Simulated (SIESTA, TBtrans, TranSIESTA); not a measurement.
**7 atomic layers of GaAs(001), As-terminated, between Au(100) leads (relaxed at zero bias, lead layers held): electron transport**

A study of how the conductance of 7 atomic layers of GaAs(001), As-terminated, between Au(100) leads (relaxed at zero bias, lead layers held) changes with the level of theory. The current runs along the third cell vector; the first and last atoms are layers of the leads.

Calculated with SIESTA 5.4.2, TranSIESTA 5.4.2 and TBtrans 5.4.2; PBE, numerical atomic orbitals (DZP), PseudoDojo norm-conserving files converted to PSML; other levels are named step by step, in the first sound run; inputs show where later runs differ.

**1. The starting structure**

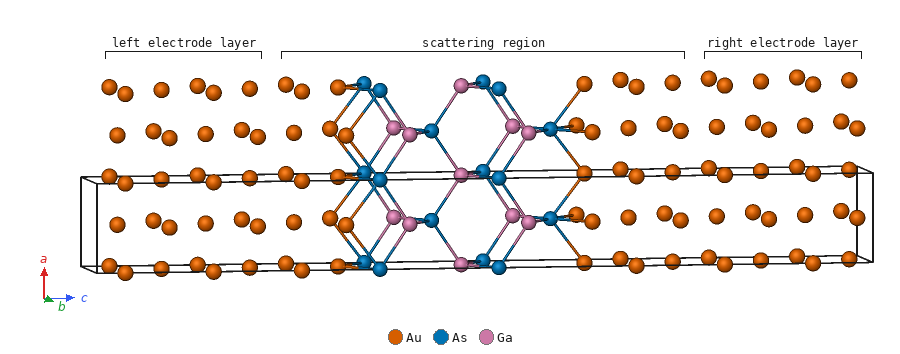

The cell as given, from the side, with the c axis across the page (gold orange, arsenic blue, gallium pink). 2×1×1 cells are drawn. Some periodic images of atoms are drawn too.

The cell holds 33 atoms: 26 Au, 4 As and 3 Ga. Its edges and angles: a = 4.170 Å, b = 4.170 Å, c = 36.652 Å, α = 90.0°, β = 90.0°, γ = 90.0°. Regions: left electrode layer, 8 atoms (8 Au); scattering region, 17 atoms (10 Au, 4 As and 3 Ga); right electrode layer, 8 atoms (8 Au). The structure's axis is c.

**2. Relaxation with the leads held**

The cell was put together by a script, and a conductance hangs on how the channel binds, so the channel relaxes first, in a cell of fixed length. The input lists the atoms that are held; the electrode layers are among them, since they must match the electrode run.

The input, RELAX.fdf:

```
SystemLabel RELAX
NumberOfAtoms 33
NumberOfSpecies 3
%block ChemicalSpeciesLabel
  1 79 Au
  2 33 As
  3 31 Ga
%endblock ChemicalSpeciesLabel
LatticeConstant 1.0 Ang
%block LatticeVectors
  4.170000 0.000000 0.000000
  0.000000 4.170000 0.000000
  0.000000 0.000000 36.652226
%endblock LatticeVectors
AtomicCoordinatesFormat Ang
%block AtomicCoordinatesAndAtomicSpecies
  0.000000 0.000000 1.042500 1
  2.085000 2.085000 1.042500 1
  2.085000 0.000000 3.127500 1
  0.000000 2.085000 3.127500 1
  0.000000 0.000000 5.212500 1
  2.085000 2.085000 5.212500 1
  2.085000 0.000000 7.297500 1
  0.000000 2.085000 7.297500 1
  0.000000 0.000000 9.382500 1
  2.085000 2.085000 9.382500 1
  2.085000 0.000000 11.467500 1
  0.000000 2.085000 11.467500 1
  0.000000 0.000000 13.070521 2
  2.085000 0.000000 14.474885 3
  2.085000 2.085000 15.879249 2
  0.000000 2.085000 17.283613 3
  0.000000 0.000000 18.687977 2
  2.085000 0.000000 20.092341 3
  2.085000 2.085000 21.496705 2
  2.085000 0.000000 23.099726 1
  0.000000 2.085000 23.099726 1
  0.000000 0.000000 25.184726 1
  2.085000 2.085000 25.184726 1
  2.085000 0.000000 27.269726 1
  0.000000 2.085000 27.269726 1
  0.000000 0.000000 29.354726 1
  2.085000 2.085000 29.354726 1
  2.085000 0.000000 31.439726 1
  0.000000 2.085000 31.439726 1
  0.000000 0.000000 33.524726 1
  2.085000 2.085000 33.524726 1
  2.085000 0.000000 35.609726 1
  0.000000 2.085000 35.609726 1
%endblock AtomicCoordinatesAndAtomicSpecies
XC.Functional GGA
XC.Authors PBE
PAO.BasisSize DZP
PAO.EnergyShift 0.01 Ry
PAO.SplitNorm 0.15
Mesh.Cutoff 250 Ry
ElectronicTemperature 800 K
Spin non-polarized
MaxSCFIterations 70
SCF.MustConverge true
SCF.DM.Tolerance 0.001
SCF.H.Tolerance 0.01 eV
SCF.Mixer.Method Pulay
SCF.Mixer.Weight 0.05
SCF.Mixer.History 10
WriteMullikenPop 1
%block kgrid.MonkhorstPack
  4 0 0 0.0
  0 4 0 0.0
  0 0 1 0.0
%endblock kgrid.MonkhorstPack
Diag.ParallelOverK true
MD.TypeOfRun Broyden
MD.Steps 16
MD.MaxForceTol 0.08 eV/Ang
MD.MaxDispl 0.15 Ang
Geometry.Must.Converge false
WriteForces true
WriteMDXmol true
%block Geometry.Constraints
  atom [1 -- 8]
  atom [26 -- 33]
%endblock Geometry.Constraints
```

Run with:

```sh
$ OMP_NUM_THREADS=1 mpirun -n 4 siesta RELAX.fdf > relax.out
```

Output:

```text
[set-up: chosen lines alone; mixer, timer, moment and ruler lines and repeats of a warning are left out throughout]
                           *  WELCOME TO SIESTA  *
reinit: Reading from file RELAX.fdf
reinit: System Label: RELAX
Semicore shell(s) with  8 electrons included in the valence for Au
Semicore shell(s) with 10 electrons included in the valence for As
Semicore shell(s) with 10 electrons included in the valence for Ga
%block PAO.Basis                 # Define Basis set
# WARNING: This information might be incomplete!
Au                    5                    # Species label, number of l-shells
 n=5   0   1                         # n, l, Nzeta
   2.437
   1.000
 n=6   0   2                         # n, l, Nzeta
   6.130      4.444
   1.000      1.000
 n=5   1   1                         # n, l, Nzeta
   2.867
   1.000
 n=6   1   1                         # n, l, Nzeta
   6.130
   1.000
 n=5   2   2                         # n, l, Nzeta
   4.668      3.122
   1.000      1.000
As                    4                    # Species label, number of l-shells
 n=4   0   2                         # n, l, Nzeta
   4.878      3.442
   1.000      1.000
 n=4   1   2                         # n, l, Nzeta
   6.330      4.543
   1.000      1.000
 n=3   2   1                         # n, l, Nzeta
   2.547
   1.000
 n=4   2   1                         # n, l, Nzeta
   6.330
   1.000
Ga                    4                    # Species label, number of l-shells
 n=4   0   2                         # n, l, Nzeta
   5.761      4.135
   1.000      1.000
 n=4   1   2                         # n, l, Nzeta
   7.969      5.866
   1.000      1.000
 n=3   2   1                         # n, l, Nzeta
   3.094
   1.000
 n=4   2   1                         # n, l, Nzeta
   7.969
   1.000
%endblock PAO.Basis
siesta: System type = bulk
initatomlists: Number of atoms, orbitals, and projectors:     33   620   776
redata: Spin configuration                          = none
redata: Mesh Cutoff                                 =   250.0000 Ry
redata: Max. number of SCF Iter                     =       70
Total number of electrons:   593.000000
siesta: k-grid: Number of k-points = 11
  [ 1 -- 8 ]
  [ 26 -- 33 ]
                        Begin Broyden opt. move =      0
Attempting to read DM from file... Failed...
InitMesh: MESH = 40 x 40 x 360 = 576000
InitMesh: Mesh cutoff (required, used) =   250.000   254.302 Ry
[...]
iscf     Eharris(eV)        E_KS(eV)     FreeEng(eV)     dDmax    Ef(eV) dHmax(eV)
   scf:    1  -118990.332241  -121387.456395  -121387.763836  1.715936 -0.066792228.849270
   scf:    2   -34809.012324   -96282.917177   -96283.186048 14.274198  0.637979989.699619
   scf:    3  -119755.819342  -122409.281212  -122409.532759 14.463865 -0.624598 85.901349
   scf:    4  -122563.448958  -122540.682647  -122540.875381  0.327811 -0.730469 12.898407
   scf:    5  -122566.790576  -122554.259927  -122554.436485  0.101364 -0.889804  8.598443
   scf:    6  -122616.374271  -122591.728444  -122591.872359  0.428081 -1.580318  9.584046
   scf:    7  -122597.269770  -122595.052172  -122595.191706  0.080761 -1.693743  4.825490
   scf:    8  -122599.333653  -122597.769659  -122597.902727  0.119219 -1.904343  2.410926
   scf:    9  -122597.759345  -122598.137737  -122598.268662  0.061766 -2.005307  2.319562
   scf:   10  -122598.391495  -122598.283800  -122598.414798  0.020817 -2.022303  1.532043
   scf:   11  -122597.476481  -122598.190920  -122598.325572  0.038502 -2.020803  1.995738
   scf:   12  -122598.322269  -122598.411009  -122598.542509  0.032851 -2.041030  0.444607
[... 80 or more further cycles, with the geometry moves between them ...]
   scf:    7  -122598.781643  -122598.781526  -122598.910811  0.000233 -2.082462  0.024029
   scf:    8  -122598.781528  -122598.781574  -122598.910791  0.000253 -2.082451  0.040334
   scf:    9  -122598.781484  -122598.781562  -122598.910831  0.000168 -2.082483  0.011522
   scf:   10  -122598.781584  -122598.781573  -122598.910834  0.000132 -2.082485  0.006848
SCF Convergence by DM+H criterion
max |DM_out - DM_in|         :     0.0001322346
max |H_out - H_in|      (eV) :     0.0068479321
SCF cycle converged after 10 iterations
[...]
siesta: E_KS(eV) =          -122598.7816
[...]
Max    0.091552    constrained
[...]
Begin Broyden opt. move =      7
[...]
InitMesh: MESH = 40 x 40 x 360 = 576000
InitMesh: Mesh cutoff (required, used) =   250.000   254.302 Ry
[...]
iscf     Eharris(eV)        E_KS(eV)     FreeEng(eV)     dDmax    Ef(eV) dHmax(eV)
   scf:    1  -122597.718306  -122598.431476  -122598.557502  0.024555 -2.080474  3.760875
   scf:    2  -110822.623476  -118684.255098  -118684.483575  3.158677 -1.854495389.777807
   scf:    3  -122613.164908  -122598.740674  -122598.868794  3.151479 -2.081350  1.349646
   scf:    4  -122598.786400  -122598.766767  -122598.895334  0.001849 -2.081738  0.858711
   scf:    5  -122598.780296  -122598.774100  -122598.902875  0.000698 -2.081928  0.675719
   scf:    6  -122598.787823  -122598.783262  -122598.912462  0.001270 -2.082414  0.239997
   scf:    7  -122598.784585  -122598.784347  -122598.913725  0.000656 -2.082701  0.047140
   scf:    8  -122598.784300  -122598.784353  -122598.913777  0.000218 -2.082786  0.008477
SCF Convergence by DM+H criterion
max |DM_out - DM_in|         :     0.0002180707
max |H_out - H_in|      (eV) :     0.0084771584
SCF cycle converged after 8 iterations
[...]
siesta: E_KS(eV) =          -122598.7844
[...]
Max    0.055942    constrained
[...]
outcoor: Relaxed atomic coordinates (Ang):
[...]
siesta: Final energy (eV):
siesta:  Band Struct. =  -18812.126431
siesta:       Kinetic =   43477.637434
siesta:       Hartree =   79332.148556
siesta:         Edftu =       0.000000
siesta:       Eso     =       0.000000
siesta:    Ext. field =       0.000000
siesta:         Exch. =  -21420.568439
siesta:         Corr. =   -1294.561814
siesta:     Bulk bias =       0.000000
siesta:   Exch.-corr. =  -22715.130253
siesta:  Ion-electron = -204887.816351
siesta:       Ion-ion =  -17805.623739
siesta:       Ekinion =       0.000000
siesta: D3 dispersion =       0.000000
siesta:         Total = -122598.784353
siesta:         Fermi =      -2.082786
[...]
WARNING: BASIS_ENTHALPY and BASIS_HARRIS_ENTHALPY files are deprecated. They will be removed in future releases.
[...]
Job completed
Job completed
```

Run time: 7.1 min. Hardware: 4 MPI ranks of Arm Neoverse V1, shared host; peak memory 1.3 GiB.

The steps of the relaxation:

```csv
step,energy less that of the first step (eV)
1,0.0000
2,-0.0768
3,-0.2456
4,-0.3040
5,-0.3451
6,-0.3465
7,-0.3505
```

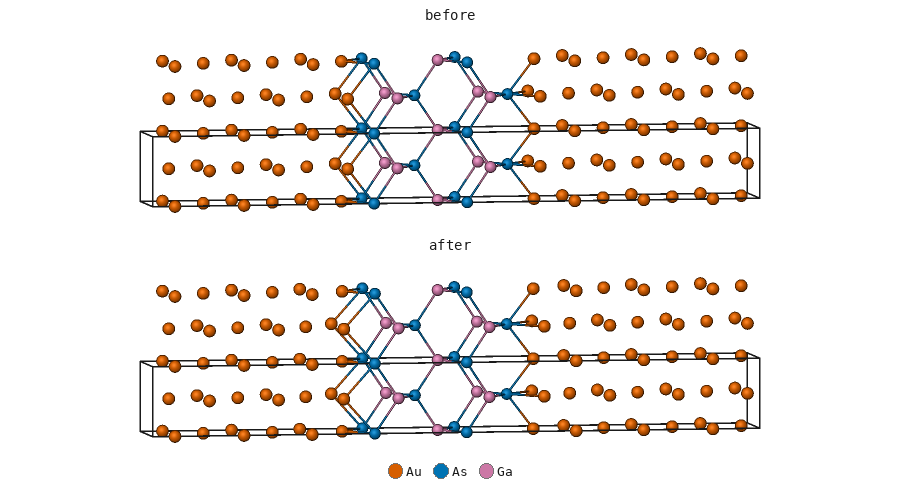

Before and after, at one scale.

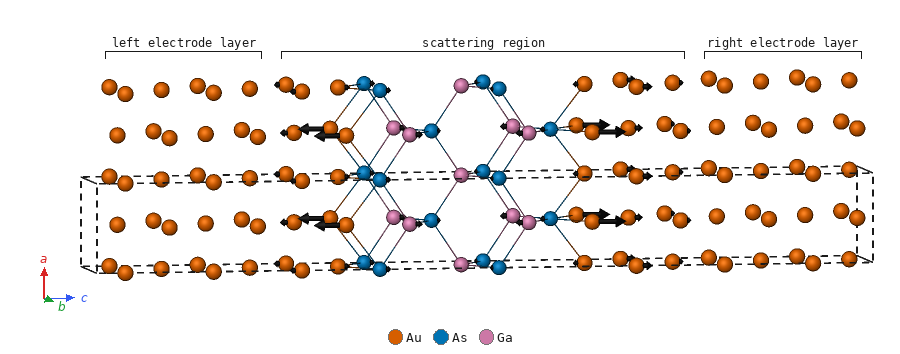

Displacements in the relaxation, exaggerated; the longest in the cell stands for 0.24 Å. 2×1×1 cells are drawn. Some periodic images of atoms are drawn too.

The atoms that moved most (Å):

```csv
atom,dx,dy,dz,length
Au20,0.000,0.000,0.244,0.244
Au11,0.000,0.000,-0.230,0.230
Au22,0.000,0.000,0.086,0.086
Au23,0.000,0.000,0.071,0.071
Au10,0.000,0.000,-0.069,0.069
Ga14,0.000,0.000,0.062,0.062
Ga18,0.000,0.000,-0.061,0.061
Au9,0.000,0.000,-0.050,0.050
```

Final coordinates:

```xyz
33
Lattice="4.1700 0.0000 0.0000 0.0000 4.1700 0.0000 0.0000 0.0000 36.6522" Properties=species:S:1:pos:R:3 pbc="T T T"
Au    0.0000    0.0000    1.0425
Au    2.0850    2.0850    1.0425
Au    2.0850    0.0000    3.1275
Au    0.0000    2.0850    3.1275
Au    0.0000    0.0000    5.2125
Au    2.0850    2.0850    5.2125
Au    2.0850    0.0000    7.2975
Au    0.0000    2.0850    7.2975
Au    0.0000    0.0000    9.3323
Au    2.0850    2.0850    9.3139
Au    2.0850    0.0000   11.2373
Au    0.0000    2.0850   11.5132
As    0.0000    0.0000   13.1149
Ga    2.0850    0.0000   14.5368
As    2.0850    2.0850   15.9073
Ga    0.0000    2.0850   17.2836
As    0.0000    0.0000   18.6608
Ga    2.0850    0.0000   20.0312
As    2.0850    2.0850   21.4542
Au    2.0850    0.0000   23.3436
Au    0.0000    2.0850   23.0539
Au    0.0000    0.0000   25.2705
Au    2.0850    2.0850   25.2554
Au    2.0850    0.0000   27.3049
Au    0.0000    2.0850   27.3083
Au    0.0000    0.0000   29.3547
Au    2.0850    2.0850   29.3547
Au    2.0850    0.0000   31.4397
Au    0.0000    2.0850   31.4397
Au    0.0000    0.0000   33.5247
Au    2.0850    2.0850   33.5247
Au    2.0850    0.0000   35.6097
Au    0.0000    2.0850   35.6097
```

This step gave:

| Item | Value |
| --- | --- |
| free energy | -122598.9138 eV |
| Fermi energy | -2.083 eV |
| orbitals | 620 |
| largest force component on a free atom | 0.05594 eV/Å |
| geometry steps | 8 |

The path lists 7 of the run's 8 geometries; the energy of the last one is missing from the table. From the first geometry to the last the energy changes by -0.353 eV.

**3. Bulk run of the lead**

This step: PBE, numerical atomic orbitals (DZP), PseudoDojo norm-conserving files converted to PSML; periodic bulk run (SIESTA 5.4.2).

System of this step: principal layer of the lead. The structure is cubic, space group Fm-3m (No. 225). The conventional cell has a = 4.170 Å, b = 4.170 Å, c = 4.170 Å, α = 90.00°, β = 90.00°, γ = 90.00°. Au has 12 Au at 2.95 Å nearest.

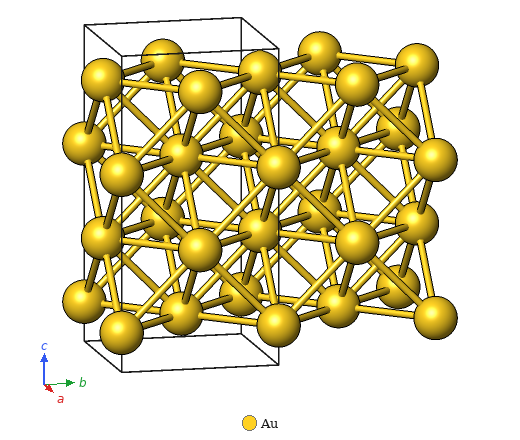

The cell of this step (gold yellow). 1×2×1 cells are drawn. Some periodic images of atoms are drawn too.

The half-infinite leads enter through self-energies, which come from the Hamiltonian of one bulk principal layer. This run also gives the lead's Fermi level, to which the junction is matched.

The input, ELEC.fdf:

```
SystemLabel ELEC
NumberOfAtoms 8
NumberOfSpecies 3
%block ChemicalSpeciesLabel
  1 79 Au
  2 33 As
  3 31 Ga
%endblock ChemicalSpeciesLabel
LatticeConstant 1.0 Ang
%block LatticeVectors
  4.170000 0.000000 0.000000
  0.000000 4.170000 0.000000
  0.000000 0.000000 8.340000
%endblock LatticeVectors
AtomicCoordinatesFormat Ang
%block AtomicCoordinatesAndAtomicSpecies
  0.000000 0.000000 1.042500 1
  2.085000 2.085000 1.042500 1
  2.085000 0.000000 3.127500 1
  0.000000 2.085000 3.127500 1
  0.000000 0.000000 5.212500 1
  2.085000 2.085000 5.212500 1
  2.085000 0.000000 7.297500 1
  0.000000 2.085000 7.297500 1
%endblock AtomicCoordinatesAndAtomicSpecies
XC.Functional GGA
XC.Authors PBE
PAO.BasisSize DZP
PAO.EnergyShift 0.01 Ry
PAO.SplitNorm 0.15
Mesh.Cutoff 300 Ry
ElectronicTemperature 300 K
Spin non-polarized
MaxSCFIterations 200
SCF.MustConverge true
SCF.DM.Tolerance 0.0001
SCF.H.Tolerance 0.001 eV
SCF.Mixer.Method Pulay
SCF.Mixer.Weight 0.05
SCF.Mixer.History 10
WriteMullikenPop 1
%block kgrid.MonkhorstPack
  6 0 0 0.0
  0 6 0 0.0
  0 0 12 0.0
%endblock kgrid.MonkhorstPack
Diag.ParallelOverK true
TS.HS.Save true
TS.DE.Save true
```

Run with:

```sh
$ OMP_NUM_THREADS=1 mpirun -n 4 siesta ELEC.fdf > dzp.lead.out
```

Output:

```text
[set-up: chosen lines alone; mixer, timer, moment and ruler lines and repeats of a warning are left out throughout]
                           *  WELCOME TO SIESTA  *
reinit: Reading from file ELEC.fdf
reinit: System Label: ELEC
Semicore shell(s) with  8 electrons included in the valence for Au
Semicore shell(s) with 10 electrons included in the valence for As
Semicore shell(s) with 10 electrons included in the valence for Ga
%block PAO.Basis                 # Define Basis set
# WARNING: This information might be incomplete!
Au                    5                    # Species label, number of l-shells
 n=5   0   1                         # n, l, Nzeta
   2.437
   1.000
 n=6   0   2                         # n, l, Nzeta
   6.130      4.444
   1.000      1.000
 n=5   1   1                         # n, l, Nzeta
   2.867
   1.000
 n=6   1   1                         # n, l, Nzeta
   6.130
   1.000
 n=5   2   2                         # n, l, Nzeta
   4.668      3.122
   1.000      1.000
As                    4                    # Species label, number of l-shells
 n=4   0   2                         # n, l, Nzeta
   4.878      3.442
   1.000      1.000
 n=4   1   2                         # n, l, Nzeta
   6.330      4.543
   1.000      1.000
 n=3   2   1                         # n, l, Nzeta
   2.547
   1.000
 n=4   2   1                         # n, l, Nzeta
   6.330
   1.000
Ga                    4                    # Species label, number of l-shells
 n=4   0   2                         # n, l, Nzeta
   5.761      4.135
   1.000      1.000
 n=4   1   2                         # n, l, Nzeta
   7.969      5.866
   1.000      1.000
 n=3   2   1                         # n, l, Nzeta
   3.094
   1.000
 n=4   2   1                         # n, l, Nzeta
   7.969
   1.000
%endblock PAO.Basis
siesta: System type = bulk
initatomlists: Number of atoms, orbitals, and projectors:      8   152   200
redata: Spin configuration                          = none
redata: Mesh Cutoff                                 =   300.0000 Ry
redata: Max. number of SCF Iter                     =      200
Total number of electrons:   152.000000
siesta: k-grid: Number of k-points = 240
Attempting to read DM from file... Failed...
InitMesh: MESH = 48 x 48 x 90 = 207360
InitMesh: Mesh cutoff (required, used) =   300.000   321.851 Ry
[...]
iscf     Eharris(eV)        E_KS(eV)     FreeEng(eV)     dDmax    Ef(eV) dHmax(eV)
   scf:    1   -32185.910798   -32225.055074   -32225.065596  1.796731  0.693016 11.990292
   scf:    2   -32236.641173   -32230.953244   -32230.963551  0.103014  0.419524 10.613905
   scf:    3   -32260.927681   -32251.847213   -32251.854933  0.662901 -1.443272  0.136670
   scf:    4   -32251.781225   -32251.820534   -32251.828362  0.018868 -1.514937  0.263518
   scf:    5   -32251.868657   -32251.850413   -32251.858054  0.016492 -1.559256  0.049754
   scf:    6   -32251.846700   -32251.849534   -32251.857133  0.007368 -1.545263  0.079564
   scf:    7   -32251.851424   -32251.850924   -32251.858540  0.005021 -1.556453  0.006072
   scf:    8   -32251.850931   -32251.850928   -32251.858544  0.000086 -1.556121  0.004432
   scf:    9   -32251.850934   -32251.850932   -32251.858548  0.000234 -1.555548  0.000206
mix: Pulay -- inversion failed, > SVD [rank/size] 4 / 8
   scf:   10   -32251.850932   -32251.850932   -32251.858548  0.000015 -1.555529  0.000039
SCF Convergence by DM+H criterion
max |DM_out - DM_in|         :     0.0000152629
max |H_out - H_in|      (eV) :     0.0000392254
SCF cycle converged after 10 iterations
[...]
siesta: E_KS(eV) =           -32251.8509
[...]
Max    0.027534    constrained
[...]
siesta: Final energy (eV):
siesta:  Band Struct. =   -5007.517998
siesta:       Kinetic =    9241.663714
siesta:       Hartree =    5919.499755
siesta:         Edftu =       0.000000
siesta:       Eso     =       0.000000
siesta:    Ext. field =       0.000000
siesta:         Exch. =   -5336.336540
siesta:         Corr. =    -329.981033
siesta:     Bulk bias =       0.000000
siesta:   Exch.-corr. =   -5666.317573
siesta:  Ion-electron =  -22022.383013
siesta:       Ion-ion =  -19724.313815
siesta:       Ekinion =       0.000000
siesta: D3 dispersion =       0.000000
siesta:         Total =  -32251.850932
siesta:         Fermi =      -1.555529
[...]
WARNING: BASIS_ENTHALPY and BASIS_HARRIS_ENTHALPY files are deprecated. They will be removed in future releases.
[...]
Mulliken Atomic Populations:
Atom #   charge [q] valence [e]  Species
     1    -0.000000   19.000000  Au
     2    -0.000000   19.000000  Au
     3    -0.000000   19.000000  Au
     4    -0.000000   19.000000  Au
     5     0.000000   19.000000  Au
     6     0.000000   19.000000  Au
     7     0.000000   19.000000  Au
     8     0.000000   19.000000  Au
--------------------
 Total     0.000000
[...]
Job completed
Job completed
```

Wall time 18 s (4 MPI ranks); peak memory 0.79 GiB.

Numbers from this step:

| Quantity | Value |
| --- | --- |
| free energy | -32251.8585 eV |
| Fermi energy | -1.556 eV |
| orbitals | 152 |
| largest coupling past the next principal layer | 0 eV |

SIESTA lists orbital radii in bohr. The longest on the lead's atoms, 6.13 bohr, is 3.24 Å, so two such orbitals overlap up to 6.49 Å; the nearest atoms of layers two apart are 10.63 Å apart. The projectors of the pseudopotentials let the Hamiltonian reach a little farther than the overlap.

The open system couples each principal layer to its neighbours alone. The stored Hamiltonian has no element past the next layer.

(Part 1 of 4 ends here.)

[Logs are printed without paths, hosts, clocks, repeated set-up lines and the standing remarks that a program may print on its own settings, such as how far it seeks lower states.]

[Hosts, paths, dates, database ids (printed as entryN), source tags and the programs' standing remarks are cut or masked in the printed files.]

[The hand estimate by Mott's formula is printed only where it lies within 25 % of the full integral.]
